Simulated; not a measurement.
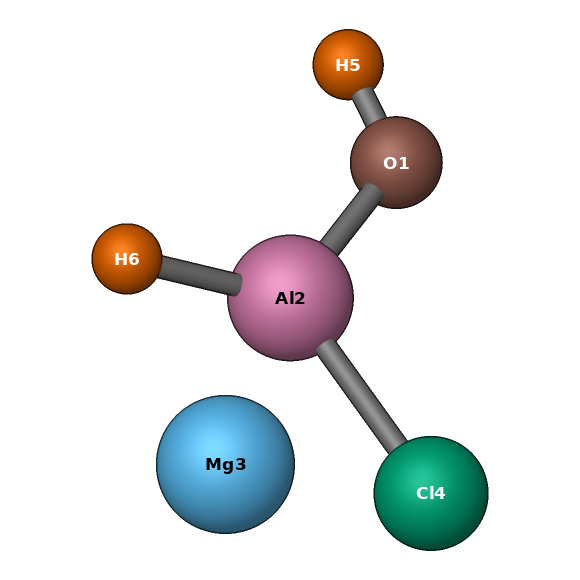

The questions are on Mulliken charges. The computed structure is the end point of a PBE-D4/def2-SVP optimisation. No frequency run is at hand to confirm it as a minimum. Method: RKS PBE-D4/def2-SVP.

### Which atom carries the highest charge (most positive or least negative)?

Al2 (0.65 e).

### And the lowest?

O1 (−0.39 e).

List the Mulliken charges.

| atom | value (e) |
| --- | --- |
| O1 | −0.39 |
| Al2 | 0.65 |
| Mg3 | −0.03 |
| Cl4 | −0.26 |
| H5 | 0.18 |
| H6 | −0.15 |

Mulliken values depend strongly on the basis set and can even reverse the polarity of a bond.

A run of the calculation behind this (6 atoms in its input) took 27 s on 2 threads of Arm Neoverse V1. The host was shared, so the time is rough. The program was a development build.
